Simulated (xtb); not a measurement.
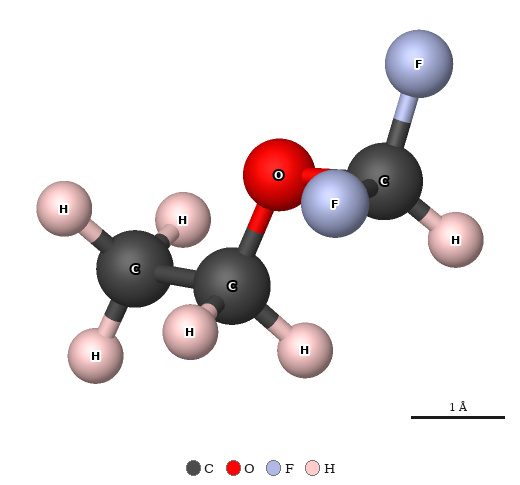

The input geometry (ball-and-stick view, seen at a tilt). Bond lengths as drawn: C–C 1.51 Å, C–F 1.33 to 1.38 Å, C–H 1.03 to 1.14 Å and C–O 1.36 to 1.42 Å.

**Optimise calculation of C₃H₆F₂O (charge +1)**

The run: optimise calculation of C₃H₆F₂O, charge +1, multiplicity 2. Method and program: GFN1-xTB, ALPB solvent methanol (xtb 6.7.1).

Input file (mol.json):
```
{"schema_name": "qcschema_molecule", "schema_version": 2, "symbols": ["C", "C", "O", "C", "F", "F", "H", "H", "H", "H", "H", "H"], "geometry": [-2.90455819, -1.59443563, -0.65767004, -0.12982041, -0.95754312, -0.4116466, 0.19048628, 1.32294813, 0.72676977, 2.69000624, 2.28145501, 0.69460852, 2.44475569, 4.57762154, 1.66669498, 3.88569076, 1.03443041, 2.64419928, -3.74625354, -1.55794124, 1.16935497, -3.29083143, -3.38733597, -1.63036877, -3.79917721, -0.01516883, -1.81991586, 0.88492851, -1.05024175, -2.19414211, 0.80117207, -2.40458201, 0.68802094, 3.67963125, 2.25613457, -0.97124364], "molecular_charge": 1, "molecular_multiplicity": 2}
```

File input.inp:
```
$fix
   atoms: 8
$end
```

Run as:
```bash
xtb mol.json -I input.inp -o lax --alpb methanol --molden --gfn 1 > xtb.out 2> xtb.err
```

Log:
```
* xtb version 6.7.1
########################################################################
[ERROR] Program stopped due to fatal error
-2- reading geometry input 'mol.json' failed
-1- JSON support not enabled
########################################################################
```

Standard error:
```
ERROR STOP
Error termination. Backtrace:
abnormal termination of xtb
```

Outcome:

- outcome: refused by the program
- hardware: 1 thread of Arm Neoverse N1, 54 GiB of memory available, shared host

Diagnosis:

The program refused the input.

The xtb run behind this (12 atoms in its input) lasted 0.03 s of wall time on one thread of Arm Neoverse N1. The machine was shared, so the time is rough.
